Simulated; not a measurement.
# Interface layers in Ti/LiH/Ti, part 2 of 6

Aim: how does a layer inserted at one face change the conductance of Ti/LiH/Ti? Both electrodes are Ti hcp(0001); the barrier is LiH rock salt(111) (Li and Li faces). In the first transport cell, after relaxation, the nearest pair of electrode and barrier is Ti–Li at 3.14 Å, at a slant, at the lower face and Ti–Li at 3.15 Å, at a slant, at the upper one. Added layers are forced onto the same net, whatever their own spacing. All share a net of side 2.883 Å, which strains the lower electrode by -1.6 % and the barrier by +1.7 %, against typed lattice constants near PBE's. The first steps treat the bulk electrodes alone.

PBE DFT, plane waves, PAW files (the session's first sound run).

So far: Set-up; Layer spacing of the electrode.

## (3) Relaxation, 17 atoms

System of this step: Ti/LiH/Ti. The cell holds 17 atoms: 8 Ti, 5 Li and 4 H. Cell: a = 2.883 Å, b = 2.883 Å, c = 44.081 Å, α = 90.0°, β = 90.0°, γ = 120.0°. Vacuum lies along c.

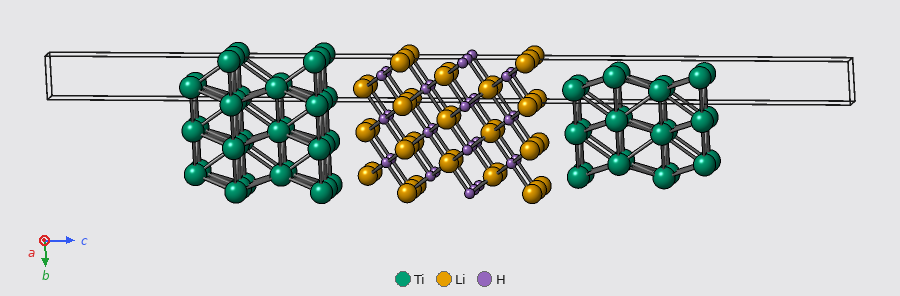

The cell of this step (titanium teal, lithium orange, hydrogen purple). Bonds to atoms that aren't drawn are left out. 2×3×1 cells are drawn. Some periodic images of atoms are drawn too.

Tunnelling depends exponentially on distance, so the interfaces are relaxed first. A short slab in vacuum serves: only the barrier and the layers next to it are taken over, and later cells can add or drop layers in the barrier's middle. The dipole correction removes the field that unlike faces would set up across the vacuum.

input.yaml reads:

```yaml
crystal:
  lattice:
    - [2.883, 0.0, 0.0]
    - [-1.4415, 2.4967512391, 0.0]
    - [0.0, 0.0, 44.0813273445]
  atoms:
    - { symbol: Ti, position: [0.33333333, 0.66666667, 0.1814827384] }
    - { symbol: Ti, position: [0.0, 0.0, 0.2348183977] }
    - { symbol: Ti, position: [0.33333333, 0.66666667, 0.288154057] }
    - { symbol: Ti, position: [0.0, 0.0, 0.3414897162] }
    - { symbol: Li, position: [0.33333333, 0.66666667, 0.3961907378] }
    - { symbol: H, position: [0.66666667, 0.33333333, 0.4221430533] }
    - { symbol: Li, position: [0.0, 0.0, 0.4480953689] }
    - { symbol: H, position: [0.33333333, 0.66666667, 0.4740476844] }
    - { symbol: Li, position: [0.66666667, 0.33333333, 0.5] }
    - { symbol: H, position: [0.0, 0.0, 0.5259523156] }
    - { symbol: Li, position: [0.33333333, 0.66666667, 0.5519046311] }
    - { symbol: H, position: [0.66666667, 0.33333333, 0.5778569467] }
    - { symbol: Li, position: [0.0, 0.0, 0.6038092622] }
    - { symbol: Ti, position: [0.33333333, 0.66666667, 0.6585102838] }
    - { symbol: Ti, position: [0.66666667, 0.33333333, 0.711845943] }
    - { symbol: Ti, position: [0.33333333, 0.66666667, 0.7651816023] }
    - { symbol: Ti, position: [0.66666667, 0.33333333, 0.8185172616] }
kpoints:
  mp_grid: { grid: [12, 12, 1] }
scf:
  occupations: { method: fermi_dirac, width: 0.1 }
  max_iter: 150
hamiltonian:
  xc: pbe
efield:
  axis: 3
  dipole_correction: true
relax:
  f_tol: 0.04
  max_steps: 60
output:
  forces: true
```

The run is started by

```
$ dft run input.yaml --threads 4 --pin off --max-ram 10240MiB --backend cpu --events-out ev --progress --plain --runs-dir out
```

Numbers of over 12 decimals in the logs are rounded to 6 here.

Output:

```text
[...]
Crystal: 17 atoms, lattice volume = 317.303 Å³
Basis set: ecut = 420 eV, 6207 PW (Γ), exchange–correlation on 40×40×600 points (8 copies of the dense FFT grid, shifted against one another)
Bands: 75, of which v1, the nominal top of the filled ones, is band 58 counted from 1 (57 counted from 0)
Symmetry: 6 space group operations
[...]
k-points: 19 of 144 (time reversal used)
[...]
SCF iter   1: F=—  HF=-21085.130215 eV  |F-HF|=—  |Δ(HF+E_count)|=         —  Δρ=1.20e-2  dr2=1.43e1  ethr=1.77e-3  p=-0.002 e·Å  D=-1.04e-3 V/Å  ΔV_dip=0.05 eV  dr2_dipole=3.29e0  V_vac-E_F(+/−)=4.23/4.18 eV  ⟨swp⟩=9.9  Hψ=7059  notcnv=0
efield: sawtooth ramp at fractional position 0.9500 (placed from the atoms, in the widest stretch of the axis that holds none; the zero of the levels goes with the place), width 0.1000; the density the first Hamiltonian is built on has a dipole p = -0.002 e·Å; the dipole correction subtracts the counter field D = -1.04e-3 V/Å, which shifts the + side's vacuum level by +0.05 eV against the − side's; the planar-averaged density in the ramp window peaks in size at 1.7e-4 e/Å³
[...]
SCF iter   2: F=—  HF=-21084.998624 eV  |F-HF|=—  |Δ(HF+E_count)|=   1.32e-1  Δρ=2.69e-3  dr2=9.14e-2  ethr=1.77e-3  p=-0.000 e·Å  D=-2.77e-5 V/Å  ΔV_dip=0.00 eV  dr2_dipole=1.84e-4  V_vac-E_F(+/−)=4.45/4.45 eV  ⟨swp⟩=2.9  Hψ=1794  notcnv=0
[...]
SCF iter   6: F=-21084.999071 eV  HF=-21084.999075 eV  |F-HF|=4.88e-6  |Δ(HF+E_count)|=   1.72e-6  Δρ=3.89e-5  dr2=1.12e-5  ethr=3.48e-8  p=0.000 e·Å  D=3.43e-5 V/Å  ΔV_dip=-0.00 eV  dr2_dipole=3.41e-8  V_vac-E_F(+/−)=4.48/4.48 eV  ⟨swp⟩=4.6  Hψ=4142  notcnv=0
WARN: efield: at this solve's end the planar-averaged density reaches 2.93e-5 e/Å³ inside the ramp window [0.9273, 0.0727] (bound 1e-5 e/Å³); by the running means of the window's planes the mean density over a ramp is at most 2.74e-5 e/Å³, which is held to the bound (the quickstart, § The vacuum guard, A window that rings); the window's nearer edge stands 4.80 Å from this solve's nearest atom along the axis. Its work [...]
SCF 1 converged in 6 iterations: F = -21084.999071 eV  dr2 = 1.12e-5
[...]
relax step   1: F+E_penalty+E_count = -21084.99907050 eV  Δ(F+E_penalty+E_count) = +0.000e0 eV  max|allowed force component| = 8.255e-1 eV/Å  Δτ_max = 0.0000 Å  (6 SCF iters, dr2 threshold 4.00e-5 eV, accepted)
[...]
SCF iter   1: F=—  HF=-21085.618799 eV  |F-HF|=—  |Δ(HF+E_count)|=         —  Δρ=1.75e-2  dr2=2.40e1  ethr=3.10e-3  p=0.000 e·Å  D=3.43e-5 V/Å  ΔV_dip=-0.00 eV  dr2_dipole=1.23e-2  V_vac-E_F(+/−)=4.47/4.47 eV  ⟨swp⟩=6.2  Hψ=3743  notcnv=0
efield: sawtooth ramp at fractional position 0.9500 (handed on by an earlier solve), width 0.1000; the density the first Hamiltonian is built on has a dipole p = 0.000 e·Å; the dipole correction subtracts the counter field D = 3.43e-5 V/Å, which shifts the + side's vacuum level by -0.00 eV against the − side's; the planar-averaged density in the ramp window peaks in size at 2.0e-5 e/Å³
[...]
SCF iter   2: F=—  HF=-21085.261755 eV  |F-HF|=—  |Δ(HF+E_count)|=   3.57e-1  Δρ=9.47e-3  dr2=1.13e0  ethr=3.10e-3  p=0.000 e·Å  D=2.55e-5 V/Å  ΔV_dip=-0.00 eV  dr2_dipole=6.71e-3  V_vac-E_F(+/−)=4.40/4.40 eV  ⟨swp⟩=3.9  Hψ=2469  notcnv=0
[...]
SCF iter   7: F=-21085.161827 eV  HF=-21085.161827 eV  |F-HF|=2.19e-7  |Δ(HF+E_count)|=   2.94e-6  Δρ=3.07e-5  dr2=3.58e-6  ethr=3.70e-8  p=0.000 e·Å  D=6.95e-6 V/Å  ΔV_dip=-0.00 eV  dr2_dipole=1.63e-7  V_vac-E_F(+/−)=4.47/4.47 eV  ⟨swp⟩=4.9  Hψ=4224  notcnv=0
[...]
SCF 2 converged in 7 iterations: F = -21085.161827 eV  dr2 = 3.58e-6
[...]
relax step   2: F+E_penalty+E_count = -21085.16182676 eV  Δ(F+E_penalty+E_count) = -1.628e-1 eV  max|allowed force component| = 4.915e-1 eV/Å  Δτ_max = 0.1942 Å  (7 SCF iters, dr2 threshold 4.26e-5 eV, accepted)
SCF iter   1: F=—  HF=-21085.428036 eV  |F-HF|=—  |Δ(HF+E_count)|=         —  Δρ=1.77e-2  dr2=2.06e1  ethr=3.10e-3  p=0.000 e·Å  D=6.98e-6 V/Å  ΔV_dip=-0.00 eV  dr2_dipole=4.85e-3  V_vac-E_F(+/−)=4.50/4.50 eV  ⟨swp⟩=5.3  Hψ=3548  notcnv=0
[...]
SCF iter   7: F=-21085.233397 eV  HF=-21085.233397 eV  |F-HF|=3.81e-7  |Δ(HF+E_count)|=   5.83e-6  Δρ=2.31e-5  dr2=3.51e-6  ethr=1.31e-8  p=0.000 e·Å  D=1.38e-5 V/Å  ΔV_dip=-0.00 eV  dr2_dipole=7.99e-9  V_vac-E_F(+/−)=4.47/4.47 eV  ⟨swp⟩=4.9  Hψ=4258  notcnv=0
[...]
SCF 3 converged in 7 iterations: F = -21085.233397 eV  dr2 = 3.51e-6
[...]
relax step   3: F+E_penalty+E_count = -21085.23339679 eV  Δ(F+E_penalty+E_count) = -7.157e-2 eV  max|allowed force component| = 6.426e-2 eV/Å  Δτ_max = 0.1304 Å  (7 SCF iters, dr2 threshold 1.51e-5 eV, accepted)
SCF iter   1: F=—  HF=-21085.387873 eV  |F-HF|=—  |Δ(HF+E_count)|=         —  Δρ=1.59e-2  dr2=2.31e1  ethr=3.10e-3  p=0.000 e·Å  D=1.38e-5 V/Å  ΔV_dip=-0.00 eV  dr2_dipole=3.47e-3  V_vac-E_F(+/−)=4.49/4.49 eV  ⟨swp⟩=5.0  Hψ=3323  notcnv=0
[...]
SCF iter   9: F=-21085.243851 eV  HF=-21085.243851 eV  |F-HF|=7.21e-9  |Δ(HF+E_count)|=   1.74e-7  Δρ=2.86e-6  dr2=4.15e-8  ethr=8.70e-11  p=0.000 e·Å  D=1.49e-5 V/Å  ΔV_dip=-0.00 eV  dr2_dipole=4.44e-11  V_vac-E_F(+/−)=4.46/4.46 eV  ⟨swp⟩=5.2  Hψ=4636  notcnv=0
[...]
SCF 4 converged in 9 iterations: F = -21085.243851 eV  dr2 = 4.15e-8
relax step   4: F+E_penalty+E_count = -21085.24385101 eV  Δ(F+E_penalty+E_count) = -1.045e-2 eV  max|allowed force component| = 3.488e-2 eV/Å  Δτ_max = 0.1119 Å  (9 SCF iters, accepted)
SCF converged after 9 iterations
Free energy (F): -21085.243851 eV
[...]
Internal energy: -21084.806544 eV  (E = F + TS)
E sigma→0 (E₀):  -21085.025197 eV
Entropy (-TS):   -0.437307 eV (-25.724 meV/atom)
Fermi energy:    5.294937 eV
Dipole field:    D = 0.000022 V/Å  (p = 0.000039 e·Å, saw-weighted, corrected)
Work function:   Φ+ = 4.4620 eV   Φ− = 4.4630 eV
Levels:          The Fermi level and band energies are counted from a zero that moves with the ramp; work functions are not
Vacuum region:   at the solve's end the planar-averaged density reaches 3.60e-5 e/Å³ inside the ramp window [0.9273, 0.0727] (bound 1e-5 e/Å³)
[...]
--- Forces (eV/Å), atoms counted from 1 ---
  atom   1  Ti     0.00000000     0.00000000    -0.00031714
  atom   2  Ti     0.00000000    -0.00000000    -0.00425875
  atom   3  Ti     0.00000000     0.00000000     0.01710193
  atom   4  Ti    -0.00000000    -0.00000000    -0.03488111
  atom   5  Li    -0.00000000     0.00000000     0.01241139
  atom   6  H     -0.00000000    -0.00000000    -0.00638474
  atom   7  Li     0.00000000     0.00000000    -0.02272624
  atom   8  H     -0.00000000     0.00000000    -0.00047841
  atom   9  Li     0.00000000    -0.00000000    -0.00252023
  atom  10  H      0.00000000     0.00000000     0.00511904
  atom  11  Li     0.00000000    -0.00000000     0.01737529
  atom  12  H      0.00000000     0.00000000     0.01272148
  atom  13  Li     0.00000000    -0.00000000    -0.01060045
  atom  14  Ti     0.00000000    -0.00000000     0.02852589
  atom  15  Ti     0.00000000     0.00000000    -0.01716388
  atom  16  Ti     0.00000000    -0.00000000     0.00488546
  atom  17  Ti     0.00000000     0.00000000     0.00120667
  max |Σ_I F_I| component: 1.62e-5 eV/Å
--- Relaxed structure (4 steps of the walk, 4 accepted, 0 SCFs on fresh bases) ---
  F+E_penalty+E_count = -21085.24385101 eV   max|allowed force component| = 3.488e-2 eV/Å
  atoms:
    - { symbol: Ti, position: [0.333333, 0.666667, 0.177522] }
    - { symbol: Ti, position: [1.3061447345490148e-17, 4.0720982794207074e-17, 0.227725] }
    - { symbol: Ti, position: [0.333333, 0.666667, 0.283253] }
    - { symbol: Ti, position: [1.306144734549015e-17, 4.0720982794207074e-17, 0.334654] }
    - { symbol: Li, position: [0.333333, 0.666667, 0.394954] }
    - { symbol: H, position: [0.666667, 0.333333, 0.421522] }
    - { symbol: Li, position: [1.306144734549015e-17, 4.0720982794207074e-17, 0.447964] }
    - { symbol: H, position: [0.333333, 0.666667, 0.474065] }
    - { symbol: Li, position: [0.666667, 0.333333, 0.499853] }
    - { symbol: H, position: [1.306144734549015e-17, 4.0720982794207074e-17, 0.526046] }
    - { symbol: Li, position: [0.333333, 0.666667, 0.551753] }
    - { symbol: H, position: [0.666667, 0.333333, 0.578578] }
    - { symbol: Li, position: [1.306144734549015e-17, 4.0720982794207074e-17, 0.604731] }
    - { symbol: Ti, position: [0.333333, 0.666667, 0.665525] }
    - { symbol: Ti, position: [0.666667, 0.333333, 0.716844] }
    - { symbol: Ti, position: [0.333333, 0.666667, 0.772404] }
    - { symbol: Ti, position: [0.666667, 0.333333, 0.822607] }
```

Wall time 40 s (4 threads of Arm Neoverse V1, shared host); peak memory 0.98 GiB; 2.6 min of CPU time.

The steps of the relaxation:

```
step  energy less that of the first step (eV)  largest force component (eV/Å)
   1                                   0.0000                          0.8255
   2                                  -0.1628                          0.4915
   3                                  -0.2343                          0.0643
   4                                  -0.2448                          0.0349
```

The run keeps the 6 symmetry operations that it works with, so distortions that break them were not tested.

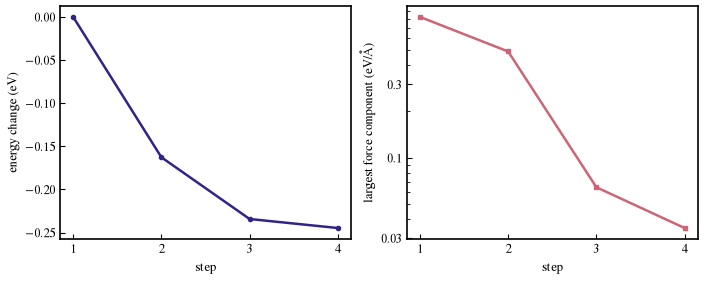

Energy and largest force along the relaxation.

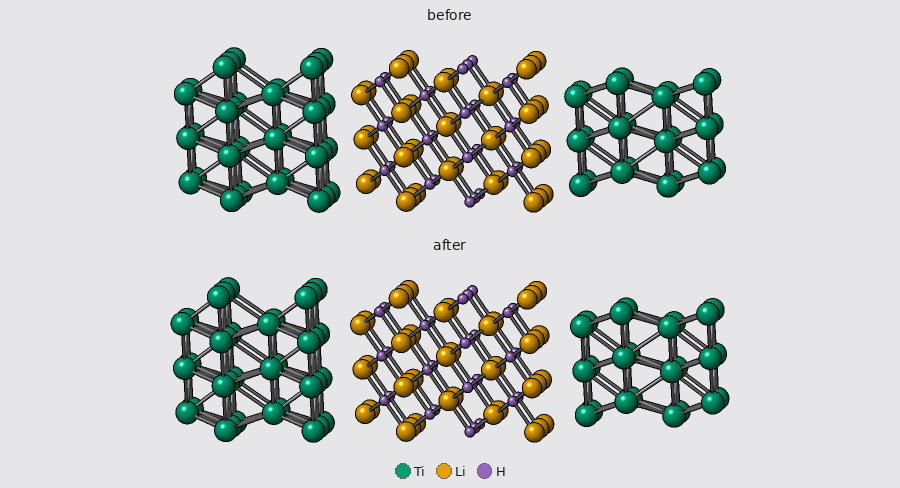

Before and after, at one scale. Bonds to atoms that aren't drawn are left out.

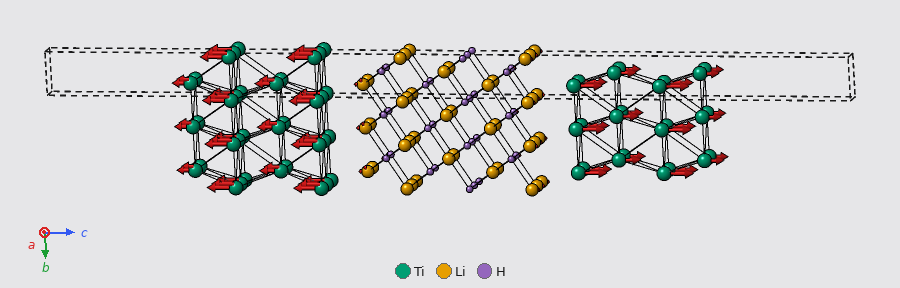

Displacements in the relaxation, exaggerated; the longest in the cell stands for 0.32 Å. Bonds to atoms that aren't drawn are left out. 2×3×1 cells are drawn. Some periodic images of atoms are drawn too.

The atoms that moved most (Å):

```csv
atom,dx,dy,dz,length
Ti16,0.000,0.000,0.318,0.318
Ti2,0.000,0.000,-0.313,0.313
Ti14,0.000,0.000,0.309,0.309
Ti4,0.000,0.000,-0.301,0.301
Ti15,0.000,0.000,0.220,0.220
Ti3,0.000,0.000,-0.216,0.216
Ti17,0.000,0.000,0.180,0.180
Ti1,0.000,0.000,-0.175,0.175
```

The relaxed structure:

```cif
data_structure
_symmetry_space_group_name_H-M 'P 1'
_symmetry_Int_Tables_number 1
_cell_length_a 2.8830
_cell_length_b 2.8830
_cell_length_c 44.0813
_cell_angle_alpha 90.000
_cell_angle_beta 90.000
_cell_angle_gamma 120.000
_cell_volume 317.30
loop_
_atom_site_label
_atom_site_type_symbol
_atom_site_fract_x
_atom_site_fract_y
_atom_site_fract_z
_atom_site_occupancy
Ti1 Ti 0.33333 0.66667 0.17752 1
Ti2 Ti 0.00000 0.00000 0.22773 1
Ti3 Ti 0.33333 0.66667 0.28325 1
Ti4 Ti 0.00000 0.00000 0.33465 1
Li5 Li 0.33333 0.66667 0.39495 1
H6 H 0.66667 0.33333 0.42152 1
Li7 Li 0.00000 0.00000 0.44796 1
H8 H 0.33333 0.66667 0.47407 1
Li9 Li 0.66667 0.33333 0.49985 1
H10 H 0.00000 0.00000 0.52605 1
Li11 Li 0.33333 0.66667 0.55175 1
H12 H 0.66667 0.33333 0.57858 1
Li13 Li 0.00000 0.00000 0.60473 1
Ti14 Ti 0.33333 0.66667 0.66552 1
Ti15 Ti 0.66667 0.33333 0.71684 1
Ti16 Ti 0.33333 0.66667 0.77240 1
Ti17 Ti 0.66667 0.33333 0.82261 1
```

This step gave:

| Property | Result |
| --- | --- |
| free energy | -21085.2439 eV |
| Fermi energy | 5.295 eV |

The largest force component on a free atom ends at 0.035 eV/Å. At one or more of this run's solves the program warned of density in the dipole ramp over its bound, where dipole, forces and levels can be off.

(Part 2 of 6 ends here.)

[Logs are printed without paths, hosts, clocks, repeated set-up lines and the standing remarks that a program may print on its own settings, such as how far it seeks lower states.]

[Hosts, paths, dates, database ids (printed as entryN), source tags and the programs' standing remarks are cut or masked in the printed files.]
